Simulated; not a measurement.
# Where in k electrons pass: Au(100) / three layers of Pt(100) / Au(100)

Electrons pass Au(100) / three layers of Pt(100) / Au(100) along the stacking direction (PBEsol). Each point is one wave vector in the plane, which is kept on the way through; one spin is counted, at 0.01 eV from the Fermi level. The mesh has 26 × 26 points. All parts share one lattice in the plane, so those that would have another are stretched or squeezed there. The atoms stand where they were built, without relaxation. Spin–orbit coupling is left out.

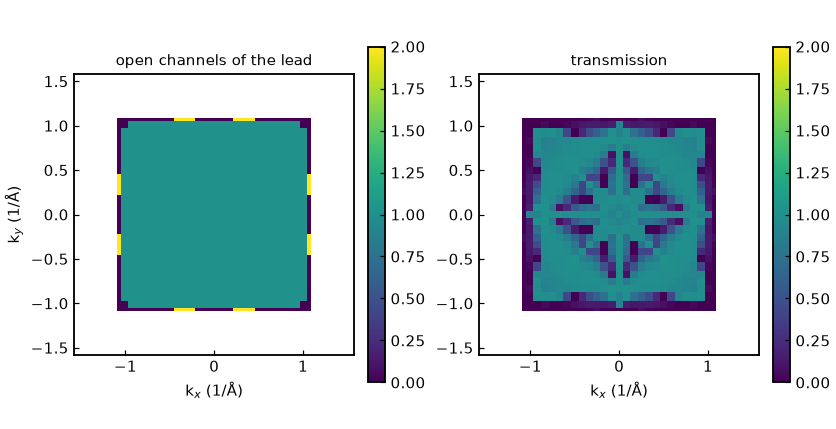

Averaged over the zone the lead offers 0.95 channels a cell and 0.64 passes, 67 %. Over 6 % of the zone the lead has no channel at this energy, so nothing can pass there.

Values given without a source come from calculations.

Measured cost: 4 min on 4 threads of Arm Neoverse V2, shared host (SCF and transmission, PBEsol, Pt3Au8, 11 atoms, k-mesh 13×13×2, cutoff 420 eV).
